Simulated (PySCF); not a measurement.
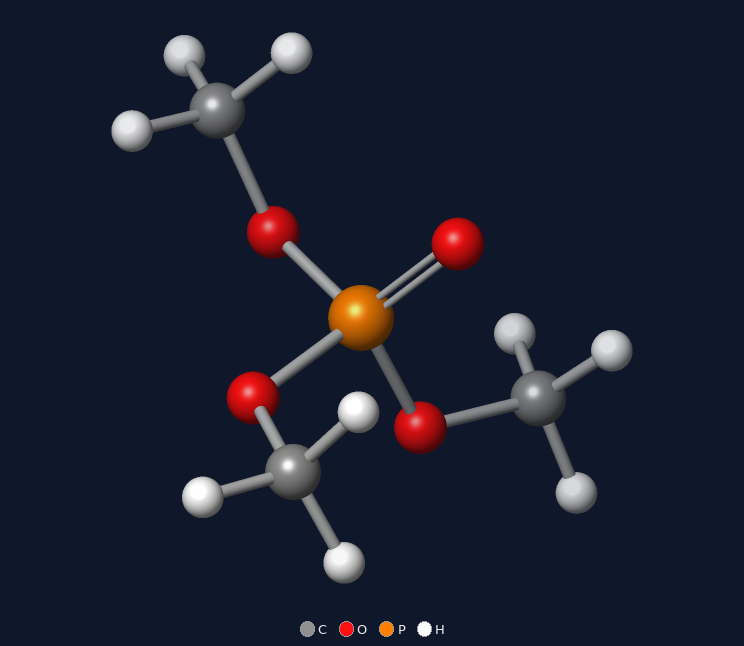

The computed structure is the end point of a PBE0-D3(BJ)/def2-TZVP optimisation. No frequency run is at hand to confirm it as a minimum.

Give the structural formula.

SMILES: COP(=O)(OC)OC

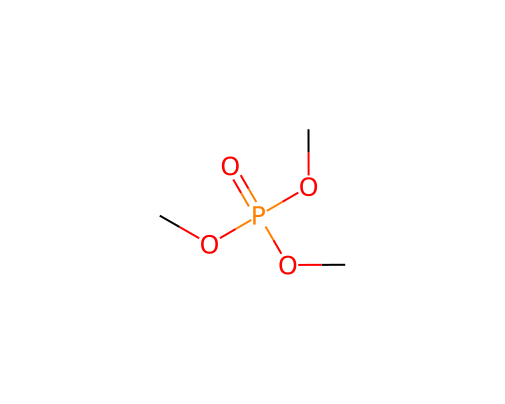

Run time: the PBE0-D3(BJ)/def2-TZVP geometry optimisation behind this (17 atoms in its input) needed 10 min of wall time on 2 threads of Intel Xeon at 2.7 GHz, with a peak memory of 1.9 GiB. The host was shared, so the time is rough.
